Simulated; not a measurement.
# Boundary energy of Mo: 6 boundaries compared

Which of these boundaries of Mo costs least, and does the order hold when functional or mesh changes?

Calculated with an electronic-structure code: Kohn-Sham DFT, PBE, PAW (set soft_2), plane waves; cutoff 420 eV, fermi-dirac smearing of 0.1 eV. Each cell was relaxed with PBE at fixed cell edges, then solved at the other levels. Its free energy less that of as many atoms of bulk Mo (15.777 Å³ an atom, mesh 17×17×17) is divided by the area of its two boundaries. Cutoffs: 420 eV for PBE and PBEsol; 500 eV for r2SCAN.

Sigma19 (331)[1-10] symmetric tilt boundary in Mo, as built: Two grains of Mo, one the mirror image of the other in the boundary plane, two boundaries a cell; of 5 trial joints (lateral shifts, openings, close atoms taken out) the lowest after a short relaxation with the MACE-MP-0b2 potential was kept (shift [0.5, 0.0] of the surface cell, opening 0.96 Å, one of each pair under 1.92 Å removed), then its atoms and the cell's length along the normal were relaxed with that potential. Lattice constants are starting values near those of PBE.

Sigma3 (111)[1-10] symmetric tilt boundary in Mo, as built: Two grains of Mo, one the mirror image of the other in the boundary plane, two boundaries a cell; of 5 trial joints (lateral shifts, openings, close atoms taken out) the lowest after a short relaxation with the MACE-MP-0b2 potential was kept (shift [0, 0] of the surface cell, opening 0.00 Å, one of each pair under 2.06 Å removed), then its atoms and the cell's length along the normal were relaxed with that potential. Lattice constants are starting values near those of PBE.

**Cells**

| cell | atoms | area (Å²) | k-mesh | gain on relaxing (J/m²) |
| --- | --- | --- | --- | --- |
| Sigma3 (112)[1-10] symmetric tilt boundary in Mo | 64 | 48.92 | 7×4×2 (relaxed on 4×3×1) | 0.089 |
| Sigma3 (111)[1-10] symmetric tilt boundary in Mo | 88 | 69.18 | 5×5×2 (relaxed on 3×3×1) | 0.239 |
| Sigma9 (114)[1-10] symmetric tilt boundary in Mo | 52 | 42.37 | 4×8×2 (relaxed on 3×5×1) | 0.155 |
| Sigma11 (113)[1-10] symmetric tilt boundary in Mo | 88 | 66.24 | 5×5×2 (relaxed on 4×3×1) | 0.302 |
| Sigma9 (221)[1-10] symmetric tilt boundary in Mo | 40 | 29.96 | 8×8×2 (relaxed on 6×6×1) | 0.309 |
| Sigma19 (331)[1-10] symmetric tilt boundary in Mo | 56 | 43.53 | 8×8×2 (relaxed on 6×6×1) | 0.298 |

**Boundary energy**

In J/m²:

| cell | PBE | PBE, denser mesh | r2SCAN | PBEsol |
| --- | --- | --- | --- | --- |
| Sigma3 (112)[1-10] symmetric tilt boundary in Mo | 0.595 | 0.599 | 0.715 | 0.744 |
| Sigma3 (111)[1-10] symmetric tilt boundary in Mo | 1.867 | 1.869 | 2.080 | 2.065 |
| Sigma9 (114)[1-10] symmetric tilt boundary in Mo | 1.992 | 1.990 | - | 2.274 |
| Sigma11 (113)[1-10] symmetric tilt boundary in Mo | 2.147 | 2.149 | 2.381 | 2.400 |
| Sigma9 (221)[1-10] symmetric tilt boundary in Mo | 2.331 | 2.331 | 2.552 | 2.565 |
| Sigma19 (331)[1-10] symmetric tilt boundary in Mo | 2.365 | 2.364 | 2.600 | 2.609 |

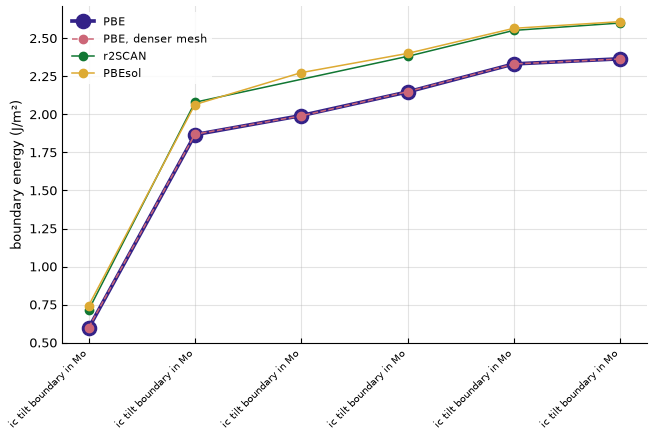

Boundary energy by cell, in the order found with PBE.

**Findings**

With PBE the lowest is Sigma3 (112)[1-10] symmetric tilt boundary in Mo (0.60 J/m²) and the highest Sigma19 (331)[1-10] symmetric tilt boundary in Mo (2.37 J/m²), a ratio of 3.97. PBE on a denser mesh shifts the values by -0.00 to +0.00 J/m² over 6 cells and reverses no pair. r2SCAN shifts the values by +0.12 to +0.23 J/m² over 5 cells and reverses no pair. PBEsol shifts the values by +0.15 to +0.28 J/m² over 6 cells and reverses no pair. A pair counts as reversed only if it differs by over 0.02 J/m² at both levels.

Limits: The lattice constant is the typed one for every functional. Cells and bulk are sampled on unlike meshes, and thin cells carry size effects; differences of a few hundredths of a J/m² aren't resolved. These are free energies under a smearing of 0.1 eV, whose entropy term isn't removed. Each joint was picked among a few trials by a machine-learned potential, which also set the length along the normal. In some runs the program notes that the atoms just miss a symmetry operation, positions were snapped to a detected symmetry and it cut back its plan to fit the GPU's memory.

Wall times in the study that this comes from, which may hold more runs than are used here (Mo), on shared hosts:

| run | level | atoms | k-mesh | cutoff | hardware | runs | wall time |
| --- | --- | --- | --- | --- | --- | --- | --- |
| SCF | PBE | 2 to 52 | 3×5×1 to 17×17×17 | 420 eV | 1 × NVIDIA H100 80GB HBM3 with 5 threads of AMD EPYC 7R13 (Zen 3) | 8 | 1.8 to 21 s each |
| relaxation of atoms | PBE | 40 to 52 | 3×5×1 to 6×6×1 | 420 eV | 1 × NVIDIA H100 80GB HBM3 with 5 threads of AMD EPYC 7R13 (Zen 3) | 2 | 14 to 30 s each |
| SCF and DOS | PBE | 40 to 52 | 4×8×2 to 8×8×2 | 420 eV | 1 × NVIDIA H100 80GB HBM3 with 5 threads of AMD EPYC 7R13 (Zen 3) | 2 | 16 to 23 s each |
| SCF | r2SCAN | 2 to 40 | 8×8×2 to 17×17×17 | 500 eV | 1 × NVIDIA H100 80GB HBM3 with 5 threads of AMD EPYC 7R13 (Zen 3) | 2 | 2.3 to 17 s each |
| SCF | PBEsol | 2 to 52 | 4×8×2 to 17×17×17 | 420 eV | 1 × NVIDIA H100 80GB HBM3 with 5 threads of AMD EPYC 7R13 (Zen 3) | 4 | 1.9 to 15 s each |
| SCF | PBE | 2 to 88 | 3×3×1 to 17×17×17 | 420 eV | 1 × NVIDIA H100 80GB HBM3 with 6 threads of AMD EPYC 7R13 (Zen 3) | 16 | 1.7 to 29 s each |
| relaxation of atoms | PBE | 56 to 88 | 3×3×1 to 6×6×1 | 420 eV | 1 × NVIDIA H100 80GB HBM3 with 6 threads of AMD EPYC 7R13 (Zen 3) | 4 | 10 to 31 s each |
| SCF and DOS | PBE | 56 to 88 | 5×5×2 to 8×8×2 | 420 eV | 1 × NVIDIA H100 80GB HBM3 with 6 threads of AMD EPYC 7R13 (Zen 3) | 4 | 9.7 to 39 s each |
| SCF | r2SCAN | 2 to 88 | 5×5×2 to 17×17×17 | 500 eV | 1 × NVIDIA H100 80GB HBM3 with 6 threads of AMD EPYC 7R13 (Zen 3) | 8 | 2.2 to 40 s each |
| SCF | PBEsol | 2 to 88 | 5×5×2 to 17×17×17 | 420 eV | 1 × NVIDIA H100 80GB HBM3 with 6 threads of AMD EPYC 7R13 (Zen 3) | 8 | 1.8 to 23 s each |

[Hosts, paths, dates, database ids (printed as entryN), source tags and the programs' standing remarks are cut or masked in the printed files.]
